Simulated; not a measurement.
# Molecular dynamics of WH6O (part 1 of 5)

System: WH6O.
Method: RKS B3LYP/def2-SVP.

It belongs to a series of runs on one base structure; here: dynamics from the highest image of the converged band. Figures and captions count atoms from 1; the log counts them from 0 in places.

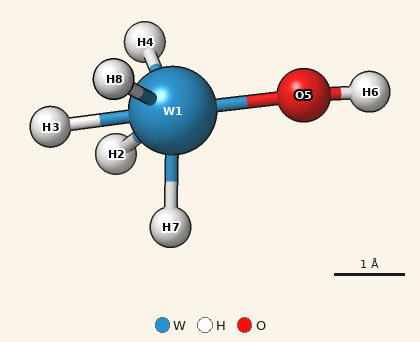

**Figure 1.** The input geometry (ball-and-stick view, seen at an oblique angle; atoms are numbered from 1 in the order of the input). Sticks mark near contacts. Bond lengths as drawn: H–O 0.96 Å, H–W 1.67 to 1.76 Å and O–W 1.89 Å.

### Input file
```yaml
crystal:
  periodic: [false, false, false]
  atoms:
    - { symbol: W, position_ang: [-0.138432, 0.024221, -0.02335] }
    - { symbol: H, position_ang: [0.934757, -0.195243, 1.232355] }
    - { symbol: H, position_ang: [1.599704, 0.032249, -0.310278] }
    - { symbol: H, position_ang: [0.264441, 1.29657, 1.004834] }
    - { symbol: O, position_ang: [-1.990132, 0.000101, 0.345925] }
    - { symbol: H, position_ang: [-2.889153, -0.03775, 0.693949] }
    - { symbol: H, position_ang: [0.205278, -1.531044, 0.525531] }
    - { symbol: H, position_ang: [0.416138, 0.284594, -1.625564] }
basis:
  gaussian: { orbitals: def2-SVP }
hamiltonian:
  xc: b3lyp
md:
  timestep: 0.5
  n_steps: 200
  ensemble: nve
  temperature: 300.0
  initial_velocities: maxwell_boltzmann
  seed: 11599
```

Run on 1 thread of AMD EPYC (Zen 5), 32 GiB of memory available, shared host.

Run as:
```bash
dft run input.yaml --threads 1 --pin off --max-ram 2048MiB --backend cpu --events-out ev --progress --plain --runs-dir out
```

### Output
```
Engine: dft, x86_64-unknown-linux-gnu
Functional definition: B3LYP
  parameter a0 = 0.2
  parameter ax = 0.72
  parameter ac = 0.81
  exchange = (1 - a0 - ax)*slater_x + ax*b88_x + a0*exact_x
  correlation = (1 - ac)*vwn_rpa_c + ac*lyp_c
831 factors; integrals over basis functions are off by at most 2.6e-4 eV
mean field evaluation 1: about -3962.9740 eV, gradient 5.0e1 eV
mean field evaluation 2: about -3933.6487 eV, gradient 1.3e2 eV
mean field evaluation 4: about -3967.5011 eV, gradient 6.4e0 eV
mean field evaluation 8: about -3967.6060 eV, gradient 1.9e-1 eV
mean field evaluation 16: about -3967.6061 eV, gradient 2.1e-5 eV
mean field -3967.60607421 eV, -145.8068338873 hartree, gradient 2.1e-5 eV, S^2 0.000000; 0 other end points of the search recorded, 0 dependent functions left out
the calculation of the forces begins
reference -3967.60635855 eV, -145.8068443365 hartree; 14, 14 occupied and 62, 62 virtual orbitals, 831 factors
md step     0: t =     0.00 fs  T =   300.0 K  F+E_penalty+E_count = -3967.60607421 eV  E_kin = 0.232668 eV  conserved = -3967.37340621 eV  (27 SCF iters)
these checks for a lower state are left out or cut short: starts, cluster_reference, orbital_swaps, neighbouring_geometries, increment
831 factors; integrals over basis functions are off by at most 2.6e-4 eV
mean field -3967.60290827 eV, -145.8067175413 hartree, gradient 2.6e-5 eV, S^2 0.000000; 0 other end points of the search recorded, 0 dependent functions left out
the calculation of the forces begins
reference -3967.60319270 eV, -145.8067279936 hartree; 14, 14 occupied and 62, 62 virtual orbitals, 831 factors
md step     1: t =     0.50 fs  T =   295.9 K  F+E_penalty+E_count = -3967.60290827 eV  E_kin = 0.229518 eV  conserved = -3967.37338994 eV  (28 SCF iters)
[... from here on the SCF iterations and repeated set-up lines of each step are left out, up to the last step ...]
md step     2: t =     1.00 fs  T =   287.1 K  F+E_penalty+E_count = -3967.59604599 eV  E_kin = 0.222689 eV  conserved = -3967.37335653 eV  (28 SCF iters)
md step     3: t =     1.50 fs  T =   274.2 K  F+E_penalty+E_count = -3967.58600294 eV  E_kin = 0.212692 eV  conserved = -3967.37331127 eV  (28 SCF iters)
md step     4: t =     2.00 fs  T =   258.2 K  F+E_penalty+E_count = -3967.57348694 eV  E_kin = 0.200227 eV  conserved = -3967.37326005 eV  (29 SCF iters)
md step     5: t =     2.50 fs  T =   240.0 K  F+E_penalty+E_count = -3967.55930801 eV  E_kin = 0.186100 eV  conserved = -3967.37320769 eV  (30 SCF iters)
md step     6: t =     3.00 fs  T =   220.7 K  F+E_penalty+E_count = -3967.54429851 eV  E_kin = 0.171140 eV  conserved = -3967.37315844 eV  (30 SCF iters)
md step     7: t =     3.50 fs  T =   201.3 K  F+E_penalty+E_count = -3967.52924602 eV  E_kin = 0.156130 eV  conserved = -3967.37311560 eV  (30 SCF iters)
md step     8: t =     4.00 fs  T =   182.8 K  F+E_penalty+E_count = -3967.51483869 eV  E_kin = 0.141757 eV  conserved = -3967.37308170 eV  (30 SCF iters)
md step     9: t =     4.50 fs  T =   165.8 K  F+E_penalty+E_count = -3967.50162082 eV  E_kin = 0.128562 eV  conserved = -3967.37305905 eV  (30 SCF iters)
md step    10: t =     5.00 fs  T =   150.7 K  F+E_penalty+E_count = -3967.48995735 eV  E_kin = 0.116909 eV  conserved = -3967.37304873 eV  (29 SCF iters)
md step    11: t =     5.50 fs  T =   137.9 K  F+E_penalty+E_count = -3967.48001482 eV  E_kin = 0.106964 eV  conserved = -3967.37305051 eV  (30 SCF iters)
md step    12: t =     6.00 fs  T =   127.3 K  F+E_penalty+E_count = -3967.47176499 eV  E_kin = 0.098703 eV  conserved = -3967.37306241 eV  (29 SCF iters)
md step    13: t =     6.50 fs  T =   118.5 K  F+E_penalty+E_count = -3967.46501683 eV  E_kin = 0.091936 eV  conserved = -3967.37308063 eV  (30 SCF iters)
md step    14: t =     7.00 fs  T =   111.4 K  F+E_penalty+E_count = -3967.45947689 eV  E_kin = 0.086377 eV  conserved = -3967.37310020 eV  (30 SCF iters)
md step    15: t =     7.50 fs  T =   105.4 K  F+E_penalty+E_count = -3967.45482950 eV  E_kin = 0.081714 eV  conserved = -3967.37311592 eV  (30 SCF iters)
md step    16: t =     8.00 fs  T =   100.2 K  F+E_penalty+E_count = -3967.45082177 eV  E_kin = 0.077699 eV  conserved = -3967.37312317 eV  (30 SCF iters)
md step    17: t =     8.50 fs  T =    95.7 K  F+E_penalty+E_count = -3967.44733594 eV  E_kin = 0.074217 eV  conserved = -3967.37311932 eV  (29 SCF iters)
md step    18: t =     9.00 fs  T =    92.0 K  F+E_penalty+E_count = -3967.44443158 eV  E_kin = 0.071327 eV  conserved = -3967.37310421 eV  (29 SCF iters)
md step    19: t =     9.50 fs  T =    89.3 K  F+E_penalty+E_count = -3967.44234856 eV  E_kin = 0.069269 eV  conserved = -3967.37307998 eV  (28 SCF iters)
md step    20: t =    10.00 fs  T =    88.2 K  F+E_penalty+E_count = -3967.44147220 eV  E_kin = 0.068421 eV  conserved = -3967.37305075 eV  (29 SCF iters)
md step    21: t =    10.50 fs  T =    89.3 K  F+E_penalty+E_count = -3967.44226933 eV  E_kin = 0.069248 eV  conserved = -3967.37302121 eV  (30 SCF iters)
md step    22: t =    11.00 fs  T =    93.1 K  F+E_penalty+E_count = -3967.44521144 eV  E_kin = 0.072215 eV  conserved = -3967.37299630 eV  (30 SCF iters)
md step    23: t =    11.50 fs  T =   100.2 K  F+E_penalty+E_count = -3967.45069659 eV  E_kin = 0.077716 eV  conserved = -3967.37298026 eV  (29 SCF iters)
md step    24: t =    12.00 fs  T =   110.9 K  F+E_penalty+E_count = -3967.45898105 eV  E_kin = 0.086004 eV  conserved = -3967.37297664 eV  (29 SCF iters)
md step    25: t =    12.50 fs  T =   125.2 K  F+E_penalty+E_count = -3967.47012503 eV  E_kin = 0.097138 eV  conserved = -3967.37298752 eV  (29 SCF iters)
md step    26: t =    13.00 fs  T =   143.1 K  F+E_penalty+E_count = -3967.48395885 eV  E_kin = 0.110945 eV  conserved = -3967.37301347 eV  (29 SCF iters)
md step    27: t =    13.50 fs  T =   163.8 K  F+E_penalty+E_count = -3967.50007457 eV  E_kin = 0.127021 eV  conserved = -3967.37305312 eV  (30 SCF iters)
md step    28: t =    14.00 fs  T =   186.6 K  F+E_penalty+E_count = -3967.51784866 eV  E_kin = 0.144746 eV  conserved = -3967.37310273 eV  (29 SCF iters)
md step    29: t =    14.50 fs  T =   210.6 K  F+E_penalty+E_count = -3967.53649930 eV  E_kin = 0.163342 eV  conserved = -3967.37315702 eV  (30 SCF iters)
md step    30: t =    15.00 fs  T =   234.6 K  F+E_penalty+E_count = -3967.55517214 eV  E_kin = 0.181963 eV  conserved = -3967.37320904 eV  (30 SCF iters)
md step    31: t =    15.50 fs  T =   257.6 K  F+E_penalty+E_count = -3967.57304659 eV  E_kin = 0.199794 eV  conserved = -3967.37325236 eV  (30 SCF iters)
md step    32: t =    16.00 fs  T =   278.7 K  F+E_penalty+E_count = -3967.58944103 eV  E_kin = 0.216160 eV  conserved = -3967.37328143 eV  (30 SCF iters)
md step    33: t =    16.50 fs  T =   297.3 K  F+E_penalty+E_count = -3967.60390073 eV  E_kin = 0.230608 eV  conserved = -3967.37329306 eV  (29 SCF iters)
md step    34: t =    17.00 fs  T =   313.3 K  F+E_penalty+E_count = -3967.61624909 eV  E_kin = 0.242962 eV  conserved = -3967.37328700 eV  (28 SCF iters)
md step    35: t =    17.50 fs  T =   326.6 K  F+E_penalty+E_count = -3967.62659287 eV  E_kin = 0.253327 eV  conserved = -3967.37326586 eV  (29 SCF iters)
md step    36: t =    18.00 fs  T =   337.9 K  F+E_penalty+E_count = -3967.63528235 eV  E_kin = 0.262048 eV  conserved = -3967.37323432 eV  (29 SCF iters)
md step    37: t =    18.50 fs  T =   347.7 K  F+E_penalty+E_count = -3967.64283842 eV  E_kin = 0.269641 eV  conserved = -3967.37319792 eV  (30 SCF iters)
md step    38: t =    19.00 fs  T =   356.8 K  F+E_penalty+E_count = -3967.64986631 eV  E_kin = 0.276705 eV  conserved = -3967.37316157 eV  (29 SCF iters)
md step    39: t =    19.50 fs  T =   366.0 K  F+E_penalty+E_count = -3967.65697644 eV  E_kin = 0.283847 eV  conserved = -3967.37312906 eV  (30 SCF iters)
md step    40: t =    20.00 fs  T =   376.0 K  F+E_penalty+E_count = -3967.66472491 eV  E_kin = 0.291622 eV  conserved = -3967.37310252 eV  (30 SCF iters)
md step    41: t =    20.50 fs  T =   387.5 K  F+E_penalty+E_count = -3967.67357768 eV  E_kin = 0.300495 eV  conserved = -3967.37308293 eV  (30 SCF iters)
md step    42: t =    21.00 fs  T =   400.8 K  F+E_penalty+E_count = -3967.68389258 eV  E_kin = 0.310822 eV  conserved = -3967.37307085 eV  (30 SCF iters)
md step    43: t =    21.50 fs  T =   416.3 K  F+E_penalty+E_count = -3967.69591059 eV  E_kin = 0.322844 eV  conserved = -3967.37306653 eV  (30 SCF iters)
md step    44: t =    22.00 fs  T =   434.1 K  F+E_penalty+E_count = -3967.70975163 eV  E_kin = 0.336682 eV  conserved = -3967.37306996 eV  (30 SCF iters)
md step    45: t =    22.50 fs  T =   454.3 K  F+E_penalty+E_count = -3967.72541481 eV  E_kin = 0.352334 eV  conserved = -3967.37308059 eV  (30 SCF iters)
md step    46: t =    23.00 fs  T =   476.7 K  F+E_penalty+E_count = -3967.74278733 eV  E_kin = 0.369691 eV  conserved = -3967.37309653 eV  (30 SCF iters)
md step    47: t =    23.50 fs  T =   501.0 K  F+E_penalty+E_count = -3967.76166978 eV  E_kin = 0.388554 eV  conserved = -3967.37311617 eV  (29 SCF iters)
md step    48: t =    24.00 fs  T =   526.9 K  F+E_penalty+E_count = -3967.78181277 eV  E_kin = 0.408677 eV  conserved = -3967.37313584 eV  (31 SCF iters)
md step    49: t =    24.50 fs  T =   554.2 K  F+E_penalty+E_count = -3967.80296898 eV  E_kin = 0.429817 eV  conserved = -3967.37315240 eV  (31 SCF iters)
md step    50: t =    25.00 fs  T =   582.5 K  F+E_penalty+E_count = -3967.82494248 eV  E_kin = 0.451779 eV  conserved = -3967.37316350 eV  (31 SCF iters)
md step    51: t =    25.50 fs  T =   611.8 K  F+E_penalty+E_count = -3967.84762408 eV  E_kin = 0.474455 eV  conserved = -3967.37316861 eV  (32 SCF iters)
md step    52: t =    26.00 fs  T =   641.9 K  F+E_penalty+E_count = -3967.87099799 eV  E_kin = 0.497829 eV  conserved = -3967.37316945 eV  (31 SCF iters)
md step    53: t =    26.50 fs  T =   673.0 K  F+E_penalty+E_count = -3967.89511484 eV  E_kin = 0.521945 eV  conserved = -3967.37316957 eV  (29 SCF iters)
md step    54: t =    27.00 fs  T =   705.1 K  F+E_penalty+E_count = -3967.92003699 eV  E_kin = 0.546864 eV  conserved = -3967.37317291 eV  (28 SCF iters)
md step    55: t =    27.50 fs  T =   738.3 K  F+E_penalty+E_count = -3967.94577341 eV  E_kin = 0.572590 eV  conserved = -3967.37318317 eV  (29 SCF iters)
md step    56: t =    28.00 fs  T =   772.4 K  F+E_penalty+E_count = -3967.97222039 eV  E_kin = 0.599018 eV  conserved = -3967.37320279 eV  (30 SCF iters)
md step    57: t =    28.50 fs  T =   807.0 K  F+E_penalty+E_count = -3967.99912372 eV  E_kin = 0.625891 eV  conserved = -3967.37323244 eV  (28 SCF iters)
md step    58: t =    29.00 fs  T =   841.7 K  F+E_penalty+E_count = -3968.02606793 eV  E_kin = 0.652797 eV  conserved = -3967.37327127 eV  (28 SCF iters)
md step    59: t =    29.50 fs  T =   875.7 K  F+E_penalty+E_count = -3968.05249035 eV  E_kin = 0.679173 eV  conserved = -3967.37331732 eV  (28 SCF iters)
md step    60: t =    30.00 fs  T =   908.2 K  F+E_penalty+E_count = -3968.07771258 eV  E_kin = 0.704345 eV  conserved = -3967.37336802 eV  (28 SCF iters)
md step    61: t =    30.50 fs  T =   938.1 K  F+E_penalty+E_count = -3968.10098130 eV  E_kin = 0.727561 eV  conserved = -3967.37342076 eV  (29 SCF iters)
md step    62: t =    31.00 fs  T =   964.5 K  F+E_penalty+E_count = -3968.12151098 eV  E_kin = 0.748038 eV  conserved = -3967.37347292 eV  (28 SCF iters)
md step    63: t =    31.50 fs  T =   986.4 K  F+E_penalty+E_count = -3968.13852785 eV  E_kin = 0.765006 eV  conserved = -3967.37352145 eV  (28 SCF iters)
md step    64: t =    32.00 fs  T =  1002.8 K  F+E_penalty+E_count = -3968.15132189 eV  E_kin = 0.777760 eV  conserved = -3967.37356205 eV  (28 SCF iters)
md step    65: t =    32.50 fs  T =  1013.1 K  F+E_penalty+E_count = -3968.15931136 eV  E_kin = 0.785721 eV  conserved = -3967.37359040 eV  (28 SCF iters)
md step    66: t =    33.00 fs  T =  1016.7 K  F+E_penalty+E_count = -3968.16210848 eV  E_kin = 0.788505 eV  conserved = -3967.37360319 eV  (28 SCF iters)
md step    67: t =    33.50 fs  T =  1013.4 K  F+E_penalty+E_count = -3968.15957149 eV  E_kin = 0.785973 eV  conserved = -3967.37359834 eV  (28 SCF iters)
md step    68: t =    34.00 fs  T =  1003.5 K  F+E_penalty+E_count = -3968.15183525 eV  E_kin = 0.778260 eV  conserved = -3967.37357569 eV  (28 SCF iters)
md step    69: t =    34.50 fs  T =   987.4 K  F+E_penalty+E_count = -3968.13931284 eV  E_kin = 0.765776 eV  conserved = -3967.37353734 eV  (28 SCF iters)
md step    70: t =    35.00 fs  T =   966.0 K  F+E_penalty+E_count = -3968.12266105 eV  E_kin = 0.749173 eV  conserved = -3967.37348771 eV  (29 SCF iters)
md step    71: t =    35.50 fs  T =   940.3 K  F+E_penalty+E_count = -3968.10270951 eV  E_kin = 0.729277 eV  conserved = -3967.37343274 eV  (28 SCF iters)
md step    72: t =    36.00 fs  T =   911.6 K  F+E_penalty+E_count = -3968.08036876 eV  E_kin = 0.706990 eV  conserved = -3967.37337877 eV  (27 SCF iters)
md step    73: t =    36.50 fs  T =   880.9 K  F+E_penalty+E_count = -3968.05653774 eV  E_kin = 0.683208 eV  conserved = -3967.37333013 eV  (28 SCF iters)
md step    74: t =    37.00 fs  T =   849.4 K  F+E_penalty+E_count = -3968.03203156 eV  E_kin = 0.658742 eV  conserved = -3967.37328997 eV  (28 SCF iters)
md step    75: t =    37.50 fs  T =   817.8 K  F+E_penalty+E_count = -3968.00753197 eV  E_kin = 0.634272 eV  conserved = -3967.37325974 eV  (28 SCF iters)
md step    76: t =    38.00 fs  T =   786.9 K  F+E_penalty+E_count = -3967.98356292 eV  E_kin = 0.610323 eV  conserved = -3967.37323946 eV  (28 SCF iters)
md step    77: t =    38.50 fs  T =   757.2 K  F+E_penalty+E_count = -3967.96048748 eV  E_kin = 0.587259 eV  conserved = -3967.37322830 eV  (28 SCF iters)
md step    78: t =    39.00 fs  T =   728.9 K  F+E_penalty+E_count = -3967.93851944 eV  E_kin = 0.565295 eV  conserved = -3967.37322442 eV  (28 SCF iters)
md step    79: t =    39.50 fs  T =   702.1 K  F+E_penalty+E_count = -3967.91774630 eV  E_kin = 0.544520 eV  conserved = -3967.37322588 eV  (29 SCF iters)
md step    80: t =    40.00 fs  T =   676.8 K  F+E_penalty+E_count = -3967.89815930 eV  E_kin = 0.524929 eV  conserved = -3967.37323026 eV  (29 SCF iters)
md step    81: t =    40.50 fs  T =   653.0 K  F+E_penalty+E_count = -3967.87969150 eV  E_kin = 0.506457 eV  conserved = -3967.37323469 eV  (28 SCF iters)
md step    82: t =    41.00 fs  T =   630.5 K  F+E_penalty+E_count = -3967.86226303 eV  E_kin = 0.489027 eV  conserved = -3967.37323626 eV  (28 SCF iters)
md step    83: t =    41.50 fs  T =   609.4 K  F+E_penalty+E_count = -3967.84582839 eV  E_kin = 0.472596 eV  conserved = -3967.37323252 eV  (29 SCF iters)
md step    84: t =    42.00 fs  T =   589.5 K  F+E_penalty+E_count = -3967.83041764 eV  E_kin = 0.457195 eV  conserved = -3967.37322223 eV  (28 SCF iters)
md step    85: t =    42.50 fs  T =   571.1 K  F+E_penalty+E_count = -3967.81616039 eV  E_kin = 0.442955 eV  conserved = -3967.37320554 eV  (27 SCF iters)
md step    86: t =    43.00 fs  T =   554.6 K  F+E_penalty+E_count = -3967.80328507 eV  E_kin = 0.430100 eV  conserved = -3967.37318462 eV  (28 SCF iters)
md step    87: t =    43.50 fs  T =   540.2 K  F+E_penalty+E_count = -3967.79208872 eV  E_kin = 0.418925 eV  conserved = -3967.37316341 eV  (28 SCF iters)
md step    88: t =    44.00 fs  T =   528.3 K  F+E_penalty+E_count = -3967.78288158 eV  E_kin = 0.409735 eV  conserved = -3967.37314623 eV  (28 SCF iters)
md step    89: t =    44.50 fs  T =   519.3 K  F+E_penalty+E_count = -3967.77592094 eV  E_kin = 0.402784 eV  conserved = -3967.37313712 eV  (29 SCF iters)
md step    90: t =    45.00 fs  T =   513.5 K  F+E_penalty+E_count = -3967.77134983 eV  E_kin = 0.398211 eV  conserved = -3967.37313850 eV  (29 SCF iters)
md step    91: t =    45.50 fs  T =   510.6 K  F+E_penalty+E_count = -3967.76915747 eV  E_kin = 0.396007 eV  conserved = -3967.37315065 eV  (28 SCF iters)
md step    92: t =    46.00 fs  T =   510.6 K  F+E_penalty+E_count = -3967.76917035 eV  E_kin = 0.395998 eV  conserved = -3967.37317216 eV  (29 SCF iters)
md step    93: t =    46.50 fs  T =   513.0 K  F+E_penalty+E_count = -3967.77107116 eV  E_kin = 0.397871 eV  conserved = -3967.37320017 eV  (28 SCF iters)
md step    94: t =    47.00 fs  T =   517.3 K  F+E_penalty+E_count = -3967.77443692 eV  E_kin = 0.401205 eV  conserved = -3967.37323195 eV  (28 SCF iters)
md step    95: t =    47.50 fs  T =   522.9 K  F+E_penalty+E_count = -3967.77878032 eV  E_kin = 0.405515 eV  conserved = -3967.37326493 eV  (27 SCF iters)
md step    96: t =    48.00 fs  T =   529.0 K  F+E_penalty+E_count = -3967.78358563 eV  E_kin = 0.410288 eV  conserved = -3967.37329751 eV  (28 SCF iters)
md step    97: t =    48.50 fs  T =   535.1 K  F+E_penalty+E_count = -3967.78833274 eV  E_kin = 0.415004 eV  conserved = -3967.37332869 eV  (27 SCF iters)
md step    98: t =    49.00 fs  T =   540.5 K  F+E_penalty+E_count = -3967.79251315 eV  E_kin = 0.419155 eV  conserved = -3967.37335775 eV  (29 SCF iters)
md step    99: t =    49.50 fs  T =   544.5 K  F+E_penalty+E_count = -3967.79564417 eV  E_kin = 0.422261 eV  conserved = -3967.37338335 eV  (27 SCF iters)
md step   100: t =    50.00 fs  T =   546.6 K  F+E_penalty+E_count = -3967.79728970 eV  E_kin = 0.423886 eV  conserved = -3967.37340371 eV  (28 SCF iters)
md step   101: t =    50.50 fs  T =   546.3 K  F+E_penalty+E_count = -3967.79709015 eV  E_kin = 0.423674 eV  conserved = -3967.37341663 eV  (28 SCF iters)
md step   102: t =    51.00 fs  T =   543.3 K  F+E_penalty+E_count = -3967.79479919 eV  E_kin = 0.421379 eV  conserved = -3967.37341979 eV  (27 SCF iters)
md step   103: t =    51.50 fs  T =   537.6 K  F+E_penalty+E_count = -3967.79032019 eV  E_kin = 0.416909 eV  conserved = -3967.37341162 eV  (28 SCF iters)
md step   104: t =    52.00 fs  T =   529.1 K  F+E_penalty+E_count = -3967.78373142 eV  E_kin = 0.410340 eV  conserved = -3967.37339190 eV  (28 SCF iters)
md step   105: t =    52.50 fs  T =   518.2 K  F+E_penalty+E_count = -3967.77529098 eV  E_kin = 0.401929 eV  conserved = -3967.37336183 eV  (28 SCF iters)
md step   106: t =    53.00 fs  T =   505.6 K  F+E_penalty+E_count = -3967.76541813 eV  E_kin = 0.392094 eV  conserved = -3967.37332405 eV  (29 SCF iters)
md step   107: t =    53.50 fs  T =   491.7 K  F+E_penalty+E_count = -3967.75465267 eV  E_kin = 0.381371 eV  conserved = -3967.37328207 eV  (29 SCF iters)
md step   108: t =    54.00 fs  T =   477.5 K  F+E_penalty+E_count = -3967.74360065 eV  E_kin = 0.370361 eV  conserved = -3967.37323972 eV  (29 SCF iters)
md step   109: t =    54.50 fs  T =   463.8 K  F+E_penalty+E_count = -3967.73287631 eV  E_kin = 0.359676 eV  conserved = -3967.37320046 eV  (28 SCF iters)
md step   110: t =    55.00 fs  T =   451.1 K  F+E_penalty+E_count = -3967.72304959 eV  E_kin = 0.349882 eV  conserved = -3967.37316712 eV  (28 SCF iters)
md step   111: t =    55.50 fs  T =   440.3 K  F+E_penalty+E_count = -3967.71460406 eV  E_kin = 0.341463 eV  conserved = -3967.37314136 eV  (28 SCF iters)
md step   112: t =    56.00 fs  T =   431.7 K  F+E_penalty+E_count = -3967.70790890 eV  E_kin = 0.334785 eV  conserved = -3967.37312435 eV  (28 SCF iters)
md step   113: t =    56.50 fs  T =   425.6 K  F+E_penalty+E_count = -3967.70320289 eV  E_kin = 0.330087 eV  conserved = -3967.37311629 eV  (29 SCF iters)
```

The B3LYP/def2-SVP dynamics run behind this (8 atoms in its input) took 3.9 min on one thread of AMD EPYC 9R45 (Zen 5). The machine was shared, and the program was a development build.
